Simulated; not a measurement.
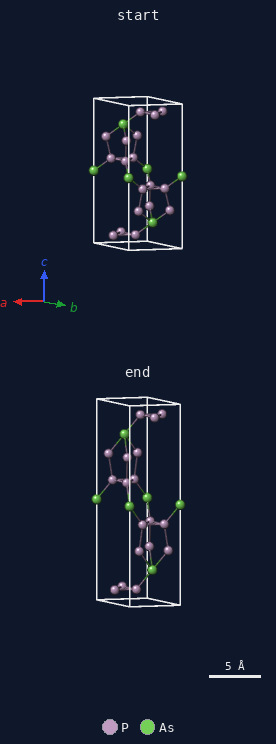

The structure of crystalline AsP6 (a generated structure, set up in R-3m) (coarse preliminary run) before (top) and after (bottom) a relaxation, at one scale.

The picture is a ball-and-stick view of the conventional cell (3 times the calculation's cell), seen from a free direction. Lengths and directions refer to the drawn axes.

The calculation used DFT PBE, scalar-relativistic, plane waves, PAW.

The input:
```yaml
crystal:
  lattice:
    - [2.70837947, 1.56368361, 4.89551906]
    - [-2.70837947, 1.56368361, 4.89551906]
    - [0.0, -3.12736723, 4.89551906]
  atoms:
    - { symbol: P, position: [0.98254471, 0.39716025, 0.39716025] }
    - { symbol: P, position: [0.39716025, 0.98254471, 0.39716025] }
    - { symbol: P, position: [0.39716025, 0.39716025, 0.98254471] }
    - { symbol: P, position: [0.01745529, 0.60283975, 0.60283975] }
    - { symbol: P, position: [0.60283975, 0.01745529, 0.60283975] }
    - { symbol: P, position: [0.60283975, 0.60283975, 0.01745529] }
    - { symbol: As, position: [0.5, 0.5, 0.5] }
basis:
  ecutwfc: 420
kpoints:
  mp_grid: { grid: [6, 6, 6] }
hamiltonian:
  xc: pbe
scf:
  occupations: { method: gaussian, width: 0.1 }
  lower_state_search: "off"
output:
  forces: true
  stress: true
  eigenvalues: true
relax:
  adjacent_minimum: "off"
  f_tol: 0.04
  max_steps: 70
  cell: { stress_tol: 0.4 }
```

Command:
```bash
dft run input.yaml --threads 1 --pin off --max-ram 2560MiB --backend cpu --events-out ev --progress --plain --runs-dir out
```

**Describe what moved and what it gained.**

The largest moves relative to the cell, 0.20 Å, are those of P1, P2, P3, P4, P5 and P6. P6 goes along [−1 −2 −2]. As stays in place. The volume changes by +24.8 %, with a = b 5.417 → 5.135 Å (−5.2 %), c 14.687 → 20.401 Å (+38.9 %). Among the contacts that change: P1–P4 2.249 → 2.683 Å, P1–As7 2.278 → 2.681 Å, P1–P2 2.246 → 2.197 Å. Among the angles between lasting bonds that change: P1–As7–P5 91.8° → 113.5°, P1–As7–P2 88.2° → 66.5°, P4–P1–As7 112.8° → 131.6°. The space group stays R-3m (No. 166). After 18 accepted moves (22 points after the start) the energy has fallen by 3.167 eV per cell of the calculation. Largest force component: 1.1 eV/Å at the start, 0.0082 eV/Å at the end. Pressure: 18.94 GPa at the start and 0.06 GPa at the end. The line search rejected the trial step at point 16 of the run, counted from 0. At 3 points the geometry stayed and the basis and grid were re-selected for the new cell (energy shift of 73.2 meV per cell of the calculation at most each time). The run took 2.7 min on 1 thread of Intel(R) Xeon(R) Platinum 8488C (Sapphire Rapids), with other jobs on the host, peak memory 0.56 GiB.
